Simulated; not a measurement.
# Two runs on CAuFO

System: CAuFO.
Method of run 1: RKS LDA/def2-SVP.

Text and figures count atoms from 1; the logs count them from 0 in places.

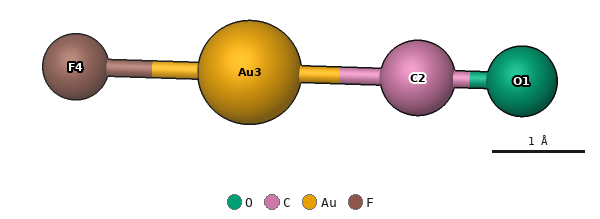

Fig. 1: The starting structure (ball-and-stick view, seen at a tilt; atoms are numbered from 1 in the order of the input). Sticks mark near contacts. Bond lengths as drawn: Au–C 1.86 Å, Au–F 1.92 Å and C–O 1.15 Å.

**The input, run 1**
```yaml
crystal:
  periodic: [false, false, false]
  atoms:
    - { symbol: O, position_ang: [0.0, 0.0, -2.27254197] }
    - { symbol: C, position_ang: [0.0, 0.0, -1.12141829] }
    - { symbol: Au, position_ang: [0.0, 0.0, 0.73651578] }
    - { symbol: F, position_ang: [0.0, 0.0, 2.65744448] }
basis:
  gaussian: { orbitals: def2-SVP }
hamiltonian:
  xc: lda
relax:
  f_tol: 0.002
  max_steps: 150
```

Command:
```bash
dft run input.yaml --threads 2 --pin off --max-ram 5120MiB --backend cpu --events-out ev --progress --plain --runs-dir out
```

Hardware: 2 threads of Intel Xeon (Sapphire Rapids), 64 GiB of memory available, shared host.

**Output, shortened to warnings, some set-up lines, iterations and results (run 1)**
```
[...]
mean field evaluation 1: about -9440.1353 eV, gradient 4.9e1 eV
mean field evaluation 2: about -9393.4732 eV, gradient 1.7e2 eV
mean field evaluation 4: about -9442.9709 eV, gradient 2.7e1 eV
mean field evaluation 8: about -9444.4494 eV, gradient 1.9e-1 eV
mean field evaluation 16: about -9444.4259 eV, gradient 3.1e-5 eV
relax step   1: F+E_penalty+E_count = -9444.42589748 eV  Δ(F+E_penalty+E_count) = +0.000e0 eV  max|allowed force component| = 8.929e-1 eV/Å  Δτ_max = 0.0000 Å  (28 SCF iters, …
relax step   2: F+E_penalty+E_count = -9444.45623279 eV  Δ(F+E_penalty+E_count) = -3.034e-2 eV  max|allowed force component| = 2.649e-1 eV/Å  Δτ_max = 0.0373 Å  (31 SCF …
mean field evaluation 32: about -9444.4569 eV, gradient 2.2e-5 eV
relax step   3: F+E_penalty+E_count = -9444.45694396 eV  Δ(F+E_penalty+E_count) = -7.112e-4 eV  max|allowed force component| = 3.354e-2 eV/Å  Δτ_max = 0.0048 Å  (31 SCF …
relax step   4: F+E_penalty+E_count = -9444.45694880 eV  Δ(F+E_penalty+E_count) = -4.842e-6 eV  max|allowed force component| = 8.115e-4 eV/Å  Δτ_max = 0.0001 Å  (21 SCF …
769 factors; their error is unknown
mean field -9444.45694880 eV, -347.0773911856 hartree, gradient 2.3e-5 eV, S^2 0.000000; 1 other end points of the search recorded, 0 dependent functions left out
the calculation of the forces begins
reference -9444.45698312 eV, -347.0773924468 hartree; 21, 21 occupied and 53, 53 virtual orbitals, 769 factors
Total energy: -9444.45698312 eV, -347.0773924468 hartree
Atom 0 at    -0.000000    -0.000000    -2.244429 Å, force     0.000000    -0.000000    -0.000811 eV/Å
Atom 1 at     0.000000     0.000000    -1.099618 Å, force    -0.000000     0.000000     0.000777 eV/Å
Atom 2 at     0.000000     0.000000     0.728660 Å, force     0.000000    -0.000000    -0.000181 eV/Å
Atom 3 at    -0.000000    -0.000000     2.615387 Å, force    -0.000000     0.000000     0.000215 eV/Å
Dipole moment:    -0.000000     0.000000    -0.610153 e Å
```

For run 2 the input was changed thus:
```diff
-  xc: lda
+  xc: hf
```

What does this change do to the results?

The total energies belong to different methods, so their difference says nothing on which is more stable or more accurate. The functional changes from LDA to hf. On the same kind of shared host run 2 took about 1.9 times as long.

**Output, shortened to warnings, some set-up lines, iterations and results (run 2)**
```
[...]
mean field evaluation 1: about -9432.2979 eV, gradient 4.4e1 eV
mean field evaluation 2: about -9432.5738 eV, gradient 4.5e1 eV
mean field evaluation 4: about -9436.6668 eV, gradient 3.3e0 eV
mean field evaluation 8: about -9436.7186 eV, gradient 5.3e-1 eV
relax step   1: F+E_penalty+E_count = -9436.71959433 eV  Δ(F+E_penalty+E_count) = +0.000e0 eV  max|allowed force component| = 7.734e0 eV/Å  Δτ_max = 0.0000 Å  (43 SCF iters, …
mean field evaluation 16: about -9436.5404 eV, gradient 1.9e-1 eV
relax step   2: F+E_penalty+E_count = -9436.92959379 eV  Δ(F+E_penalty+E_count) = -2.100e-1 eV  max|allowed force component| = 8.070e-1 eV/Å  Δτ_max = 0.0394 Å  (42 SCF …
mean field evaluation 32: about -9436.9516 eV, gradient 2.5e-5 eV
relax step   3: F+E_penalty+E_count = -9436.95156419 eV  Δ(F+E_penalty+E_count) = -2.197e-2 eV  max|allowed force component| = 1.840e-1 eV/Å  Δτ_max = 0.0277 Å  (43 SCF …
relax step   4: F+E_penalty+E_count = -9436.95178192 eV  Δ(F+E_penalty+E_count) = -2.177e-4 eV  max|allowed force component| = 1.823e-2 eV/Å  Δτ_max = 0.0028 Å  (45 SCF …
relax step   5: F+E_penalty+E_count = -9436.95178322 eV  Δ(F+E_penalty+E_count) = -1.303e-6 eV  max|allowed force component| = 1.361e-4 eV/Å  Δτ_max = 0.0002 Å  (44 SCF …
mean field evaluation 64: about -9432.4407 eV, gradient 4.4e1 eV
mean field -9436.95178322 eV, -346.8015814377 hartree, gradient 2.6e-5 eV, S^2 0.000000; 1 other end points of the search recorded, 0 dependent functions left out
the calculation of the forces begins
reference -9436.95178322 eV, -346.8015814377 hartree; 21, 21 occupied and 53, 53 virtual orbitals, 814 factors
Total energy: -9436.95178322 eV, -346.8015814377 hartree
Atom 0 at    -0.000000    -0.000000    -2.288947 Å, force    -0.000000     0.000000     0.000132 eV/Å
Atom 1 at    -0.000000     0.000000    -1.186567 Å, force     0.000000    -0.000000    -0.000136 eV/Å
Atom 2 at     0.000000     0.000000     0.767485 Å, force    -0.000000     0.000000     0.000038 eV/Å
Atom 3 at    -0.000000    -0.000000     2.708029 Å, force     0.000000    -0.000000    -0.000034 eV/Å
Dipole moment:    -0.000000     0.000000    -1.180620 e Å
```

**The two runs side by side**

```tsv
quantity	run 1	run 2
outcome	converged	converged
total energy (hartree)	−347.077392	−346.801581
largest force (eV/Å)	0.001	0.000
basis functions	74	74
wall time (shared host)	2.5 s	4.6 s
```
